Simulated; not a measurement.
# GaN: single-point calculation

System: GaN (2 atoms in the cell).
Method: DFT, PBE, all-electron LAPW, scalar-relativistic, no spin polarisation.

It belongs to a series of runs on one base structure; here: gaussian smearing of 0.2 eV. Figures and captions count atoms from 1; the log counts them from 0 in places.

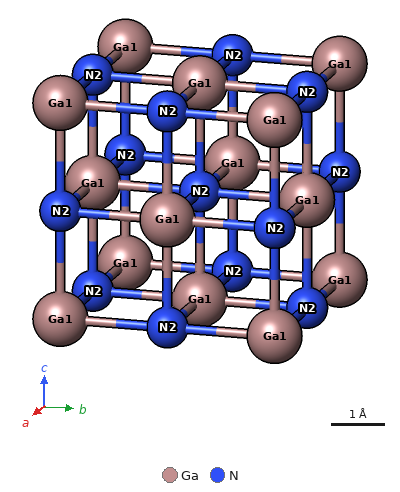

Figure 1. The structure (ball-and-stick view of the cell 4 times as large as that of the calculation, set on its symmetry axes, seen slightly off an axis; atoms are numbered from 1 in the order of the input). Near neighbours in the crystal (not all of them lie inside the picture): Ga has 6 N at 2.13 Å; N has 6 Ga at 2.13 Å.

## Input
```yaml
crystal:
  lattice:
    - [0.0, 2.1341217709, 2.1341217709]
    - [2.1341217709, 0.0, 2.1341217709]
    - [2.1341217709, 2.1341217709, 0.0]
  atoms:
    - { symbol: Ga, position: [0.0, 0.0, 0.0] }
    - { symbol: "N", position: [0.5, 0.5, 0.5] }
kpoints:
  mp_grid: { grid: [13, 13, 13] }
scf:
  occupations: { method: gaussian, width: 0.2 }
hamiltonian:
  xc: pbe
  pseudopotentials: { kind: all_electron, lapw: { basis_error: 0.00025 } }
output:
  forces: true
  stress: true
  eigenvalues: true
```

Run on 1 thread of Arm Neoverse V1, 24 GiB of memory available, shared host.

Launched with:
```bash
dft run input.yaml --threads 1 --pin off --max-ram 2048MiB --backend cpu --events-out ev --progress --plain --runs-dir out
```

## What the program printed
```
LAPW: plane waves up to 10.306 Å⁻¹, error target 2.5e-4 eV per atom; small_component_spin mean_spin; N in spheres of 0.951 Å, 7 of its electrons in bands, Dirac shells []; Ga in spheres of 1.183 Å, 21 of its electrons in bands, Dirac shells [] (how accurate: hamiltonian.pseudopotentials.lapw.basis_error, Limitations)
Engine: dft, aarch64-unknown-linux-gnu
Pseudopotentials: kind: all_electron
Pseudopotential: Ga, LAPW, valence charge 21, lapw/all_electron/scalar/gaussian/Ga, Koelling and Harmon's equation, gaussian nucleus
Pseudopotential: N, LAPW, valence charge 7, lapw/all_electron/scalar/gaussian/N, Koelling and Harmon's equation, gaussian nucleus
Functional definition: PBE
  parameter kappa = 0.804
  parameter beta = 0.06672455060314922
  exchange = pbe_x(kappa = kappa, mu = beta*pi^2/3)
  correlation = pbe_c(beta = beta)
Crystal: 2 atoms, lattice volume = 19.440 Å³
Basis set: ecut = 404.68624331358285 eV, 339 PW (Γ), exchange–correlation at level 2
Bands: 18, of which v1, the nominal top of the filled ones, is band 14 counted from 1 (13 counted from 0)
Symmetry: 48 space group operations
Space group: Fm-3m (ITA 225), of the structure as read, at distance tolerance 2.7e-5 Å
k-points: 84 of 2197
Non-local potential: Ga, projectors of the file, none
Non-local potential: N, projectors of the file, none
Initial density: superposition of atomic densities (chi_scale 0.1, normalization cell, long waves kept (reshape's long-wave potential 0.00 eV rms))
Initial wavefunctions: plane waves of lowest kinetic energy (no species holds an atomic orbital)
Functional: x = pbe(κ = 0.804, μ = 0.2195149727645171), c = pbe(β = 0.06672455060314922)
iter 1 solved again at ethr=1.39e-2 eV; its pass at ethr=1.00e-1 eV (dr2=3.90e0 eV) is discarded
SCF iter   1: F=—  HF=-54391.695043 eV  |F-HF|=—  |Δ(HF+E_count)|=         —  Δρ=1.31e-1  dr2=3.90e0  ethr=1.39e-2  ⟨swp⟩=2.0  Hψ=9732  notcnv=0
preconditioner: auto → none  [insulator: Δε(μ)=3.047 eV  Ē_g=18.280 eV  σ=0.200 eV  W_gap=1.00  n_scr=8 (ndim 8)  ℏωp=35.7 eV  f_vac=0.000  D(μ)=0.00/eV (n_scr^D=0)  ε∞_Penn≈4.8]
iter 2 solved again at ethr=1.22e-3 eV; its pass at ethr=1.39e-2 eV (dr2=3.42e-1 eV) is discarded
SCF iter   2: F=—  HF=-54390.337806 eV  |F-HF|=—  |Δ(HF+E_count)|=    1.36e0  Δρ=4.50e-2  dr2=3.43e-1  ethr=1.22e-3  ⟨swp⟩=2.0  Hψ=7711  notcnv=0
SCF iter   3: F=—  HF=-54389.926340 eV  |F-HF|=—  |Δ(HF+E_count)|=   4.11e-1  Δρ=1.41e-2  dr2=3.68e-2  ethr=1.22e-3  ⟨swp⟩=2.9  Hψ=4735  notcnv=0
SCF iter   4: F=—  HF=-54389.923069 eV  |F-HF|=—  |Δ(HF+E_count)|=         —  Δρ=2.80e-3  dr2=1.37e-3  ethr=1.32e-4  ⟨swp⟩=2.0  Hψ=4243  notcnv=0
the basis was enlarged: its passes take 253.1 KiB over the memory plan, 1 of 1 planned eigensolver slots
SCF iter   5: F=—  HF=-54389.920132 eV  |F-HF|=—  |Δ(HF+E_count)|=   2.94e-3  Δρ=5.70e-4  dr2=5.77e-5  ethr=4.88e-6  ⟨swp⟩=2.0  Hψ=4242  notcnv=0
SCF iter   6: F=—  HF=-54389.920080 eV  |F-HF|=—  |Δ(HF+E_count)|=   5.27e-5  Δρ=3.54e-4  dr2=2.25e-5  ethr=2.06e-7  ⟨swp⟩=2.0  Hψ=4242  notcnv=0
SCF iter   7: F=—  HF=-54389.920077 eV  |F-HF|=—  |Δ(HF+E_count)|=   3.07e-6  Δρ=9.03e-5  dr2=1.51e-6  ethr=8.05e-8  ⟨swp⟩=2.0  Hψ=4242  notcnv=0
SCF iter   8: F=-54389.920077 eV  HF=-54389.920077 eV  |F-HF|=6.16e-9  |Δ(HF+E_count)|=   2.15e-7  Δρ=1.14e-5  dr2=2.49e-8  ethr=5.39e-9  ⟨swp⟩=2.0  Hψ=4242  notcnv=0
SCF 1 converged in 8 iterations: F = -54389.920077 eV  dr2 = 2.49e-8
```

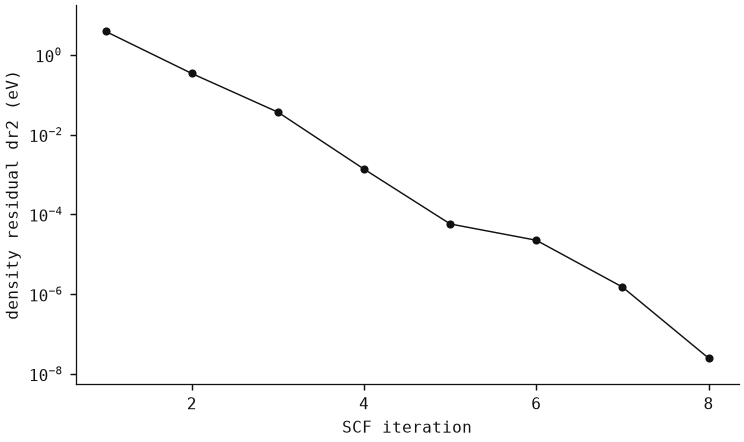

Figure 2. Convergence of the self-consistent field: density residual dr2 against the SCF iteration. The residual falls at every step.

```
SCF converged after 8 iterations
Free energy (F): -54389.920077 eV
Harris-Foulkes:  -54389.920077 eV  (|F-HF|=6.16e-9)
Internal energy: -54389.919804 eV  (E = F + TS)
E sigma→0 (E₀):  -54389.919940 eV
Entropy (-TS):   -0.000273 eV (-0.136 meV/atom)
Fermi energy:    15.061316 eV
--- Per-component energies (eV) ---
  E_band       = -1374.267084
  E_kinetic    = 55425.516547
  E_xc         = -2248.884693
  E_electrostatic = -107566.551658  (all electrons and nuclei)
  E_smearing   = -0.000273  (= −TS)
  E_closure    = 0.000000  (closes the sum)
  E_atoms      = -54378.687074  (free atoms, spherical and without spin; not in F)
  Σ components = -54389.920077   (vs F -54389.920077, Δ=0.00e0)
  Basis errors (estimates in eV, not in F): energy 9.4e-5 per atom: plane waves 8.4e-5 (4.7e-5 summed), levels above the bands 0.0e0, relativity 9.6e-9, radial functions 1.0e-5, core shells 9.5e-12; eigenvalues (radial functions only) 2.9e-6; not estimated: angular momenta, meshes, grids; target (lapw.basis_error) 2.5e-4; muffin-tin radii N 0.951 Å, Ga 1.183 Å
--- Forces (eV/Å), atoms counted from 1 ---
  atom   1  Ga     0.00000000    -0.00000000    -0.00000000
  atom   2  N      0.00000000    -0.00000000    -0.00000000
  max |Σ_I F_I| component: 1.87e-30 eV/Å
--- Stress (GPa, compression-positive) ---
        0.040021      -0.000000      -0.000000
       -0.000000       0.040021       0.000000
       -0.000000       0.000000       0.040021
  P = ⅓ Tr σ = 0.0400 GPa (0.400 kbar)
--- Band table (eV; the first three rows and the last of 84) ---
  k-point 0: bands = ["-360.6006", "-128.1011", "-78.8454", "-78.8454", "-78.8454", "-2.2690", "0.6667", "0.6667", "0.6667", "0.7556", "0.7556", "14.2573", "14.2573", "14.2573", "16.6532", "29.1812", "29.1812", "29.1812"]
  k-point 1: bands = ["-360.6006", "-128.1011", "-78.8455", "-78.8454", "-78.8454", "-2.1570", "0.6627", "0.6728", "0.6728", "0.7481", "0.7481", "13.4550", "14.2685", "14.2685", "17.3333", "27.4304", "28.6911", "28.6911"]
  k-point 2: bands = ["-360.6006", "-128.1010", "-78.8460", "-78.8455", "-78.8455", "-1.8278", "0.6522", "0.6737", "0.6737", "0.7437", "0.7437", "11.9870", "14.3030", "14.3030", "18.4042", "25.6186", "27.4493", "27.4493"]
  k-point 83: bands = ["-360.6006", "-128.1008", "-78.8476", "-78.8474", "-78.8466", "-0.5910", "0.6526", "0.6776", "0.7144", "0.9190", "3.3496", "9.0790", "9.8377", "10.6165", "19.5722", "24.0825", "24.6608", "25.4160"]
```

## Summary

| quantity | value |
| --- | --- |
| outcome | converged |
| space group (tolerance 0.01 Å) | Fm-3m (225) |
| electrons in bands (core shells apart) | 28 |
| free energy | −54389.9201 eV |
| Fermi energy | 15.061 eV |
| pressure | 0.04 GPa |
| largest force (length of the vector) | under 0.001 eV/Å |
| wall time | 16 s |
| peak memory | 0.4 GiB |
